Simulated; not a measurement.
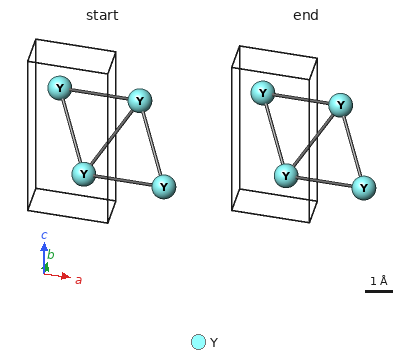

The structure of solid Y (built on the hcp type) before (left) and after (right) a relaxation, at one scale.

Style: ball-and-stick. Shown: the cell of the calculation, repeated 2 × 1 × 1 with one cell outlined, from a free direction.

Method: DFT LDA, scalar-relativistic, plane waves, PAW.

Input file:
```yaml
crystal:
  lattice:
    - [3.65, 0.0, 0.0]
    - [-1.825, 3.1609927238, 0.0]
    - [0.0, 0.0, 5.73415]
  atoms:
    - { symbol: "Y", position: [0.3333333333, 0.6666666667, 0.75] }
    - { symbol: "Y", position: [0.6666666667, 0.3333333333, 0.25] }
basis:
  ecutwfc: 600
  ecutrho_ratio: 5
kpoints:
  mp_grid: { grid: [14, 14, 8] }
hamiltonian:
  xc: lda
scf:
  occupations: { method: gaussian, width: 0.05 }
output:
  forces: true
  stress: true
  eigenvalues: true
relax:
  f_tol: 0.01
  max_steps: 60
  cell: { stress_tol: 0.15 }
```

### What changed between the two?

No atom moves by more than 0.005 Å relative to the cell. The volume changes by −9.7 %, with a = b 3.650 → 3.543 Å (−2.9 %), c 5.734 → 5.498 Å (−4.1 %). Some distances before and after: Y1–Y2 3.558 → 3.427 Å, Y1–Y1 3.650 → 3.543 Å. The space group stays P6_3/mmc (No. 194). After 1 accepted move (2 points after the start) the energy has fallen by 84.5 meV per cell of the calculation. All forces vanish by symmetry, so only the cell relaxes. The pressure goes from −3.91 to 0.04 GPa. The SCF was repeated once at an unchanged geometry on a basis and grid sized afresh for the cell, which shifted the energy by less than 0.05 meV per cell of the calculation at most.

The LDA cell relaxation behind this (2 atoms in its input) took 6.3 s on 4 threads (processor not recorded). The program was a development build.
